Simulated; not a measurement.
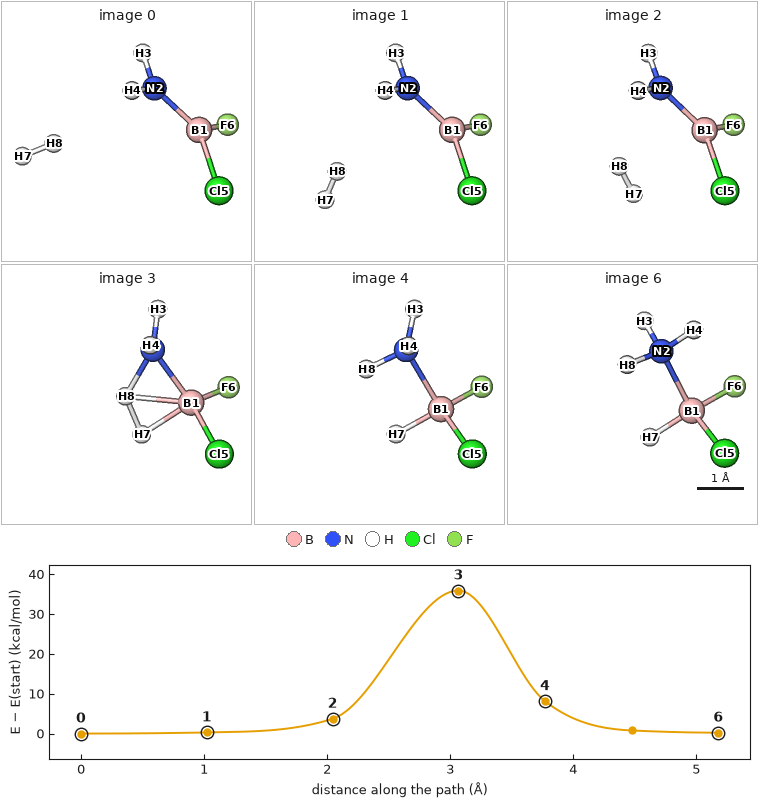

NEB run on BNH₄ClF, made up at the start of BNH2ClF and H₂. Images are numbered from 0 (start) to 6 (end). The picture is a ball-and-stick view, seen face on.

The calculation used RKS PBE-D4/def2-SVP. Settings: 5 movable images; climbing image; force threshold 0.05 eV/Å; iteration limit 60; starting path through a guess of the saddle point.

> What happens along the path, and what is the barrier?

Breaking: H7–H8 (0.77 → 1.03 at the top → 2.56 Å). Forming: B1–H7 (4.01 → 1.44 at the top → 1.23 Å), N2–H8 (2.67 → 1.39 at the top → 1.03 Å). Forward barrier 35.9 kcal/mol, backward barrier 35.7 kcal/mol, with image 3 at the top; the reaction energy is +0.2 kcal/mol. The band converged in 17 iterations. The largest component of the band force went from 7.2 to 0.022 eV/Å. The climbing image converged on the top of the path. Its vibrational analysis gives one imaginary mode (1250i cm⁻¹), as a transition state must have.

Limits of the set-up: the start holds two separate molecules, 2.7 Å apart at their closest, whose relative position is a soft coordinate.

Wall time of the runs: PBE-D4/def2-SVP vibrational analysis, 56 s; PBE-D4/def2-SVP path search (8 atoms), 2.7 min. They ran on one thread of Arm Neoverse V2. Each time covers all that its run computed. The hosts were shared, and the program was a development build.
